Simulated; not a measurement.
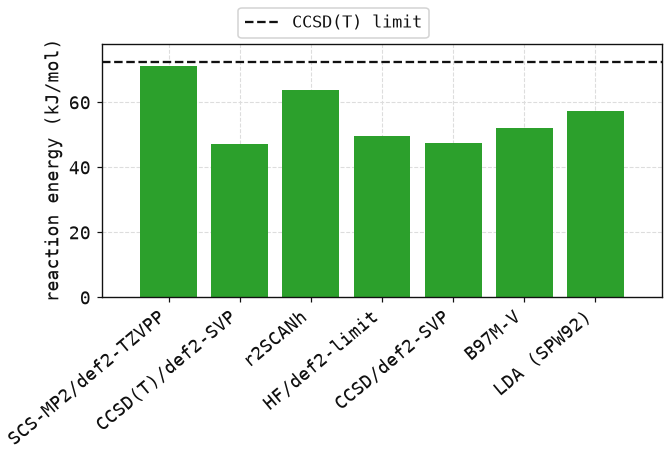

Electronic reaction energy of C₂H₅F₂In (C[CH2][In]([F])[F]) + GaHOClF ([OH][Ga]([F])[Cl]) → C₂H₅ClFGaO (CC[O][Ga]([F])[Cl]) + InHF₂ ([F][InH][F]) (SMILES in brackets) at several levels (functionals in def2-TZVPP unless a basis is named), isolated molecules at PBE0-D4 triple-zeta geometries, minima by their frequencies, no zero-point or thermal terms. The line is frozen-core CCSD(T) at the basis limit (MP2 extrapolated from triple and quadruple zeta, plus CCSD(T) less MP2 in a smaller set). No dispersion term is added to r2SCANh. The distance of SCS-MP2/def2-TZVPP, CCSD(T)/def2-SVP and CCSD/def2-SVP to the limit includes basis error. Core potentials past Kr. The limit lies 5.4 kJ/mol from CCSD(T)/def2-TZVPP, so the line itself is uncertain by a part of that.

What do zero-point energy and temperature add?

Answer. Zero-point change −5.7 kJ/mol; at 298.15 K and 1 bar the CCSD(T) limit plus thermal terms gives an enthalpy of reaction of 65.3 and a free energy of 71.7 kJ/mol (harmonic PBE0-D4 modes, ideal gas).

Give the values.

Answer.
| level | kJ/mol | less CCSD(T) limit |
| --- | --- | --- |
| SCS-MP2/def2-TZVPP | 71.2 | −1.1 |
| CCSD(T)/def2-SVP | 47.2 | −25.0 |
| r2SCANh | 63.9 | −8.4 |
| HF/def2-limit | 49.5 | −22.8 |
| CCSD/def2-SVP | 47.3 | −24.9 |
| B97M-V | 52.2 | −20.1 |
| LDA (SPW92) | 57.4 | −14.9 |
| CCSD(T) limit | 72.3 | 0.0 |

Known limits of this run: no scalar relativity up to krypton; outer-core shells are correlated without core-valence functions, which makes the correlated values less sure; spin-orbit coupling is left out, and with In it can shift these values; one conformer of each flexible molecule.
